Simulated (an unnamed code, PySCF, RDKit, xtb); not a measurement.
# Which structure has the formula AgSiH3O2?, part 2 of 2

Given the formula AgSiH3O2 and nothing else, which arrangement of the atoms is the most stable in the gas at 298.15 K, and what are its properties?

xtb, the unnamed code and PySCF; isolated molecules. Earlier steps stand in the parts before.

## (12) c748a at CCSD(T)/def2-TZVP

File input.yaml:

```yaml
crystal:
  periodic: [false, false, false]
  atoms:
    - {symbol: Ag, position_ang: [0.359185, 1.021327, -0.808839]}
    - {symbol: O, position_ang: [2.197184, -0.339733, 1.560948]}
    - {symbol: O, position_ang: [2.625803, -1.574249, -0.747694]}
    - {symbol: Si, position_ang: [2.365425, -0.062946, -0.071767]}
    - {symbol: H, position_ang: [2.828798, -0.967250, 1.929922]}
    - {symbol: H, position_ang: [3.602611, 0.756926, -0.332062]}
    - {symbol: H, position_ang: [2.858830, -1.588714, -1.680496]}
basis:
  gaussian:
    orbitals: def2-TZVP
correlation:
  method: ccsd_t
  frozen_orbitals: {Si: 5, O: 1, Ag: 0, H: 0}
```

The run is started by

```bash
dft run input.yaml --threads 2 --pin off --max-ram 4350MiB --events-out events.jsonl --progress --plain --runs-dir runs
```

Standard output (excerpt; [...] marks lines left out):

```text
Warning: RAYON_NUM_THREADS=2 ignored (pool sized by the plan → 2); use --threads N
Functional definition: HF
  name "HF"
[...]
1164 factors; integrals over basis functions are off by at most 1.3e-3 eV
[...]
mean field -15964.58774371 eV, -586.6877783950 hartree, gradient 4.6e-6 eV, S^2 0.000000; 0 other end points of the search recorded, 0 dependent functions left out
7 core orbitals not correlated, not the lowest: weight in the atoms' cores, before any rotation towards them, 1.000 or more for the frozen orbitals, at most 0.000 for the correlated occupied ones
reference -15964.58774371 eV, -586.6877783950 hartree; 19, 19 occupied and 131, 131 virtual orbitals, 1164 factors
second order -29.55399560 eV of doubles, -0.00000000 eV of singles
cycle   1  -28.29046778 eV  change     1.3e0 eV  update   1.4e-1
[...]
cycle  12  -29.13733362 eV  change   -2.7e-5 eV  update   1.5e-5
perturbative correction -0.91419319 eV, -0.0335959802 hartree
Total energy: -15994.63927052 eV, -587.7921516356 hartree
```

It took 75 s on 2 threads of Arm Neoverse V1, shared host; peak memory 1.5 GiB.

## (13) Putting it together

Energies in kcal/mol from c600a; G adds the thermal terms to the CCSD(T)/def2-TZVP energy. The columns left of the relaxed level are at the tight-binding geometries.

```
label               SMILES     spin  GFN2-xTB  HF/STO-3G  r2SCAN-D4/def2-SVP  PBE0-D3(BJ)/def2-SVP  HF/def2-TZVP  MP2/def2-TZVP  CCSD(T)/def2-TZVP    G  share at equilibrium     T1
c600a        O[SiH](O)[Ag]  singlet       0.0        0.0                 0.0                   0.0           0.0            0.0                0.0  0.0                73.2 %  0.019
c748a        O[SiH](O)[Ag]  singlet       0.4        0.6                 1.8                   1.8           1.1            1.8                1.6  0.6                26.8 %  0.019
c757a  [OH][SiH2][O][Ag] ‡  singlet      -1.0      -15.5                14.5                  16.5           0.4           12.0               11.2  8.9               < 0.1 %  0.017
```

‡ marks the bonded skeleton alone, with all bonds drawn single: no Lewis structure was assigned that passes a check against the bond lengths.

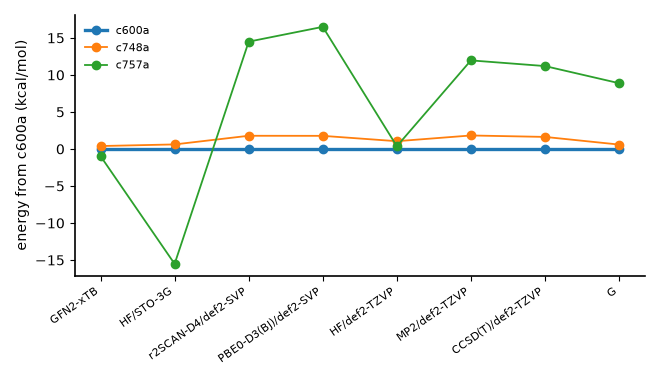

The finalists at each level, measured from c600a.

Lowest found: c600a, `O[SiH](O)[Ag]`, a singlet of point group C1. Bond lengths: Ag1–Si4 2.396 Å, O2–Si4 1.674 Å, O3–Si4 1.674 Å, O2–H5 0.964 Å, Si4–H6 1.496 Å, O3–H7 0.962 Å. Angles: Ag1–Si4–O2 105.6°, Ag1–Si4–O3 113.8°, O2–Si4–O3 111.2°, Ag1–Si4–H6 114.8°, O2–Si4–H6 109.4°, O3–Si4–H6 102.0°, Si4–O2–H5 115.1°, Si4–O3–H7 115.1°.

```xyz
7

Ag    0.8039   -0.3715   -0.5574
O    -1.4219    1.8287    0.3984
O    -1.9278    0.9416   -2.1695
Si   -0.7471    1.3826   -1.0673
H    -1.9968    2.6014    0.3647
H    -0.1419    2.5838   -1.7229
H    -2.3645    0.1047   -1.9862
```

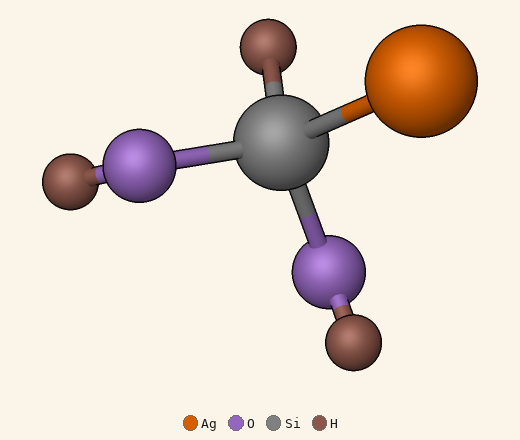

The lowest structure found, seen from a chosen angle (silver orange, oxygen purple, silicon grey, hydrogen brown).

## (14) Density, orbitals and dipole (PBE0/def2-TZVPD)

File input.yaml:

```yaml
crystal:
  periodic: [false, false, false]
  atoms:
    - symbol: Ag
      position_ang: [0.803915, -0.371525, -0.557360]
    - symbol: O
      position_ang: [-1.421929, 1.828663, 0.398376]
    - symbol: O
      position_ang: [-1.927831, 0.941636, -2.169466]
    - symbol: Si
      position_ang: [-0.747063, 1.382613, -1.067255]
    - symbol: H
      position_ang: [-1.996811, 2.601445, 0.364737]
    - symbol: H
      position_ang: [-0.141854, 2.583777, -1.722853]
    - symbol: H
      position_ang: [-2.364484, 0.104653, -1.986237]
basis:
  gaussian:
    orbitals: def2-TZVPD
hamiltonian:
  xc: pbe0
output: {forces: true, orbitals: {seedname: orbitals}}
```

The run is started by

```bash
dft run input.yaml --threads 2 --pin off --max-ram 4350MiB --events-out events.jsonl --progress --plain --runs-dir runs
```

Standard output (excerpt; [...] marks lines left out):

```text
Warning: RAYON_NUM_THREADS=2 ignored (pool sized by the plan → 2); use --threads N
Functional definition: PBE0
  name "PBE0"
[...]
1203 factors; their error is unknown
[...]
mean field -16017.42696376 eV, -588.6295839161 hartree, gradient 4.8e-5 eV, S^2 0.000000; 0 other end points of the search recorded, 0 dependent functions left out
[...]
reference -16017.42700665 eV, -588.6295854925 hartree; 26, 26 occupied and 164, 164 virtual orbitals, 1203 factors
[...]
Atom 2 at    -1.927831     0.941636    -2.169466 Å, force     0.283278     0.034670     0.370614 eV/Å
Atom 3 at    -0.747063     1.382613    -1.067255 Å, force    -0.410917    -0.032920     0.093452 eV/Å
Atom 4 at    -1.996811     2.601445     0.364737 Å, force     0.064334    -0.104940     0.020022 eV/Å
Atom 5 at    -0.141854     2.583777    -1.722853 Å, force    -0.086490    -0.081247     0.057562 eV/Å
Atom 6 at    -2.364484     0.104653    -1.986237 Å, force     0.054053     0.127373    -0.045559 eV/Å
Dipole moment:     0.195597    -0.383772     0.128655 e Å
```

It took 5.7 s on 2 threads of Arm Neoverse V1, shared host.

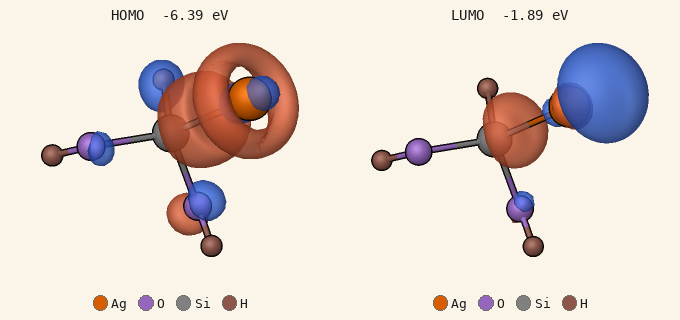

Frontier orbitals of this run, surfaces at ±0.2 Å^-3/2.

## (15) Frequencies after a tight-binding relaxation (GFN2-xTB)

File start.xyz:

```xyz
7
c600a
Ag     0.803915    -0.371525    -0.557360
O     -1.421929     1.828663     0.398376
O     -1.927831     0.941636    -2.169466
Si    -0.747063     1.382613    -1.067255
H     -1.996811     2.601445     0.364737
H     -0.141854     2.583777    -1.722853
H     -2.364484     0.104653    -1.986237
```

The run is started by

```bash
xtb start.xyz --gfn 2 --ohess tight
```

Standard output (excerpt; [...] marks lines left out):

```text
[...]
         ::                     SUMMARY                     ::
         :::::::::::::::::::::::::::::::::::::::::::::::::::::
         :: total energy             -15.373932479933 Eh    ::
         :: gradient norm              0.000379184278 Eh/a0 ::
         :: HOMO-LUMO gap              4.249231083286 eV    ::
         ::.................................................::
         :: SCC energy               -15.443156396360 Eh    ::
         :: -> isotropic ES            0.065126107419 Eh    ::
         :: -> anisotropic ES          0.004452801657 Eh    ::
         :: -> anisotropic XC         -0.018404364877 Eh    ::
         :: -> dispersion             -0.004028140451 Eh    ::
         :: repulsion energy           0.069223916426 Eh    ::
         :: add. restraining           0.000000000000 Eh    ::
         :: total charge               0.000000000000 e     ::
         :::::::::::::::::::::::::::::::::::::::::::::::::::::
[...]
          | TOTAL ENERGY              -15.373932479933 Eh   |
          | TOTAL ENTHALPY            -15.331542469302 Eh   |
          | TOTAL FREE ENERGY         -15.370685054721 Eh   |
          | GRADIENT NORM               0.000379185971 Eh/α |
[...]
```

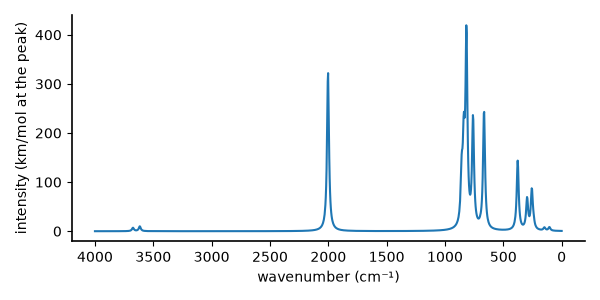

Harmonic infrared spectrum, unscaled, lines broadened by 10 cm⁻¹.

## (16) Electronic excitations (TD-PBE0/def2-SVPD)

An in-house driver calls PySCF's response routines at TD-PBE0/def2-SVPD; it has no typed input.

Standard output:

```text
coarse grid: 32400 points
cycle   1  E = -587.2005449264  dE = -1.118e+01  |g| = 1.938e+00  |ddm| = 9.001e+00
cycle   2  E = -559.1278558553  dE =  2.807e+01  |g| = 6.130e+00  |ddm| = 8.666e+01
cycle   3  E = -587.4969311688  dE = -2.837e+01  |g| = 1.628e+00  |ddm| = 8.640e+01
cycle   4  E = -588.2033106259  dE = -7.064e-01  |g| = 6.901e-01  |ddm| = 3.251e+00
cycle   5  E = -588.2943922415  dE = -9.108e-02  |g| = 3.051e-01  |ddm| = 1.837e+00
cycle   6  E = -588.3091801682  dE = -1.479e-02  |g| = 1.379e-01  |ddm| = 3.669e-01
cycle   7  E = -588.3129756524  dE = -3.795e-03  |g| = 1.177e-02  |ddm| = 1.476e-01
cycle   8  E = -588.3130012081  dE = -2.556e-05  |g| = 6.544e-03  |ddm| = 2.636e-02
cycle   9  E = -588.3130110761  dE = -9.868e-06  |g| = 1.082e-03  |ddm| = 1.065e-02
final grid: 64904 points
cycle  10  E = -588.3129754989  dE = -7.680e-08  |g| = 1.144e-03  |ddm| = 3.181e-03
cycle  11  E = -588.3129753305  dE =  1.684e-07  |g| = 1.438e-03  |ddm| = 2.839e-03
cycle  12  E = -588.3129757211  dE = -3.906e-07  |g| = 2.177e-04  |ddm| = 1.687e-03
cycle  13  E = -588.3129757302  dE = -9.096e-09  |g| = 3.529e-05  |ddm| = 2.327e-04
cycle  14  E = -588.3129757305  dE = -2.723e-10  |g| = 8.436e-06  |ddm| = 4.810e-05
converged SCF energy = -588.3129757305

Static polarisability (au): isotropic 74.221, principal 61.688 63.602 97.375

Singlet excitations
state   eV       nm        f      main configurations
  1   3.7633    329.5   0.25934   H->L 0.95
  2   4.9195    252.0   0.16554   H->L+1 0.96
  3   5.1454    241.0   0.16653   H->L+2 0.94
  4   5.6862    218.0   0.00081   H-4->L 0.87
  5   5.7003    217.5   0.00018   H-3->L 0.98
  6   5.8670    211.3   0.01706   H-1->L 0.71, H-5->L 0.16
  7   5.9379    208.8   0.02177   H-6->L 0.47, H-2->L 0.33, H->L+3 0.09
  8   6.1098    202.9   0.02031   H-5->L 0.48, H-1->L 0.22, H-7->L 0.17

Triplet excitations (Tamm-Dancoff, eV): 2.6326 4.0102 4.2513
```

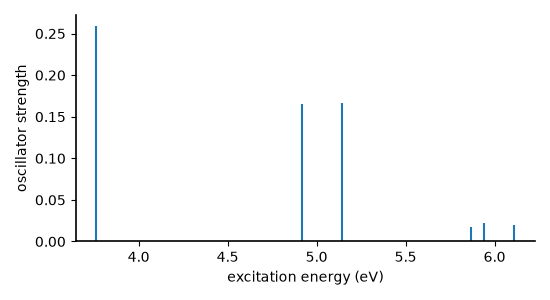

Vertical excitations as sticks.

The roots found:

```
excited state  energy (eV)  strength
            1        3.763    0.2593
            2        4.920    0.1655
            3        5.145    0.1665
            4        5.686    0.0008
            5        5.700    0.0002
            6        5.867    0.0171
            7        5.938    0.0218
            8        6.110    0.0203
```

## (17) The cation at the same geometry (PBE0/def2-TZVPD)

File input.yaml:

```yaml
crystal:
  periodic: [false, false, false]
  atoms:
    - {symbol: Ag, position_ang: [0.803915, -0.371525, -0.557360]}
    - {symbol: O, position_ang: [-1.421929, 1.828663, 0.398376]}
    - {symbol: O, position_ang: [-1.927831, 0.941636, -2.169466]}
    - {symbol: Si, position_ang: [-0.747063, 1.382613, -1.067255]}
    - {symbol: H, position_ang: [-1.996811, 2.601445, 0.364737]}
    - {symbol: H, position_ang: [-0.141854, 2.583777, -1.722853]}
    - {symbol: H, position_ang: [-2.364484, 0.104653, -1.986237]}
basis:
  gaussian: {orbitals: def2-TZVPD}
total_charge: 1
magnetization: {spin_polarized: true, initial_magnetization: 1}
hamiltonian: {xc: {name: PBE0}}
```

The run is started by

```bash
dft run input.yaml --threads 2 --pin off --max-ram 4350MiB --events-out events.jsonl --progress --plain --runs-dir runs
```

Standard output (excerpt; [...] marks lines left out):

```text
Warning: RAYON_NUM_THREADS=2 ignored (pool sized by the plan → 2); use --threads N
Functional definition: PBE0
  name "PBE0"
[...]
1203 factors; their error is unknown
[...]
mean field -16009.01076545 eV, -588.3202943331 hartree, gradient 5.3e-5 eV, S^2 0.756094; 0 other end points of the search recorded, 0 dependent functions left out
reference -16009.01080880 eV, -588.3202959263 hartree; 26, 25 occupied and 164, 165 virtual orbitals, 1203 factors
Total energy: -16009.01080880 eV, -588.3202959263 hartree
```

Run time: 8.4 s. Hardware: 2 threads of Arm Neoverse V1, shared host; peak memory 0.57 GiB.

Difference from the parent: 8.42 eV.

## (18) The anion at the same geometry (PBE0/def2-TZVPD)

Changes to input.yaml since step 17:

```diff
@@ -11,5 +11,11 @@
 basis:
-  gaussian: {orbitals: def2-TZVPD}
-total_charge: 1
-magnetization: {spin_polarized: true, initial_magnetization: 1}
-hamiltonian: {xc: {name: PBE0}}
+  gaussian:
+    orbitals: def2-TZVPD
+total_charge: -1
+magnetization:
+  spin_polarized: true
+  initial_magnetization: 1
+hamiltonian:
+  xc: pbe0
+scf:
+  lower_state_search: off
```

The run is started by

```bash
dft run input.yaml --threads 2 --pin off --max-ram 4350MiB --events-out events.jsonl --progress --plain --runs-dir runs
```

Standard output (excerpt; [...] marks lines left out):

```text
Warning: RAYON_NUM_THREADS=2 ignored (pool sized by the plan → 2); use --threads N
Functional definition: PBE0
  name "PBE0"
[...]
1203 factors; their error is unknown
[...]
mean field -16017.79218754 eV, -588.6430056424 hartree, gradient 8.4e-6 eV, S^2 0.753098; 0 other end points of the search recorded, 0 dependent functions left out
reference -16017.79222914 eV, -588.6430071713 hartree; 27, 26 occupied and 163, 164 virtual orbitals, 1203 factors
Total energy: -16017.79222914 eV, -588.6430071713 hartree
Checks for a lower state left out: stability, starts, cluster_reference, orbital_swaps, neighbouring_geometries, increment
```

It took 5.4 s on 2 threads of Arm Neoverse V1, shared host; peak memory 0.51 GiB.

Parent less the species with the added electron: 0.37 eV.

## (19) The triplet at the same geometry (PBE0/def2-TZVPD)

Changes to input.yaml since step 18:

```diff
@@ -1 +1,3 @@
+basis:
+  gaussian: {orbitals: def2-TZVPD}
 crystal:
@@ -10,12 +12,3 @@
     - {symbol: H, position_ang: [-2.364484, 0.104653, -1.986237]}
-basis:
-  gaussian:
-    orbitals: def2-TZVPD
-total_charge: -1
-magnetization:
-  spin_polarized: true
-  initial_magnetization: 1
-hamiltonian:
-  xc: pbe0
-scf:
-  lower_state_search: off
+magnetization: {spin_polarized: true, initial_magnetization: 2}
+hamiltonian: {xc: {name: PBE0}}
```

The run is started by

```bash
dft run input.yaml --threads 2 --pin off --max-ram 4350MiB --events-out events.jsonl --progress --plain --runs-dir runs
```

Standard output (excerpt; [...] marks lines left out):

```text
Warning: RAYON_NUM_THREADS=2 ignored (pool sized by the plan → 2); use --threads N
Functional definition: PBE0
  name "PBE0"
[...]
1203 factors; their error is unknown
[...]
mean field -16014.71144890 eV, -588.5297905859 hartree, gradient 2.7e-5 eV, S^2 2.004455; 0 other end points of the search recorded, 0 dependent functions left out
reference -16014.71149271 eV, -588.5297921958 hartree; 27, 25 occupied and 163, 165 virtual orbitals, 1203 factors
Total energy: -16014.71149271 eV, -588.5297921958 hartree
```

Run time: 8.7 s. Hardware: 2 threads of Arm Neoverse V1, shared host; peak memory 0.57 GiB.

It lies 2.72 eV above the singlet.

## (20) Outcome

The summary covers parts 1 to 2.

| quantity | value |
| --- | --- |
| lowest structure found | O[SiH](O)[Ag], singlet, C1 |
| next finalist | O[SiH](O)[Ag], singlet, 0.6 kcal/mol higher in G |
| share at equilibrium, among the finalists | 73.2 % |
| funnel | 29 starts, 15 minima at GFN2-xTB, 10 screening runs, 1 rescued, 6 relaxed, 3 ranked |
| harmonic wavenumbers, lowest and highest (PBE0-D3(BJ)/def2-SVP) | 138 and 3931 cm⁻¹ |
| rotational constants, same geometry | 0.219, 0.05259, 0.04494 cm⁻¹ |
| dipole moment (PBE0/def2-TZVPD) | 2.16 D |
| HOMO energy (PBE0/def2-TZVPD) | -6.39 eV |
| LUMO energy (PBE0/def2-TZVPD) | -1.89 eV |
| HOMO–LUMO gap (PBE0/def2-TZVPD) | 4.50 eV |
| lowest excitation (TD-PBE0/def2-SVPD) | 3.76 eV (f = 0.259) |
| lowest triplet excitation, same level, Tamm-Dancoff | 2.63 eV |
| vertical ionisation energy | 8.42 eV |
| vertical electron affinity | 0.37 eV |
| vertical triplet less singlet | +2.72 eV |

In words: The search ends on `O[SiH](O)[Ag]`. The next finalist is drawn with the same bonds. At 0.6 kcal/mol the two aren't resolved. r2SCAN-D4/def2-SVP, PBE0-D3(BJ)/def2-SVP, HF/def2-TZVP and MP2/def2-TZVP already put its bonding pattern lowest among the structures in one piece; GFN2-xTB favours the singlet [OH][SiH][O][AgH] ‡ (c342, not a finalist); HF/STO-3G favours the singlet [OH][SiH2][O][Ag] ‡. Spin-orbit coupling, which matters for elements this heavy, is left out. The search is not exhaustive (a finite list of starts, one conformer a finalist), so a lower isomer can't be ruled out. Patterns outside the rules of the enumeration were met only by chance. The lowest isomer need not be the one that is made and kept in a bottle, which depends on barriers.

‡ marks the bonded skeleton alone, with all bonds drawn single: no Lewis structure was assigned that passes a check against the bond lengths.
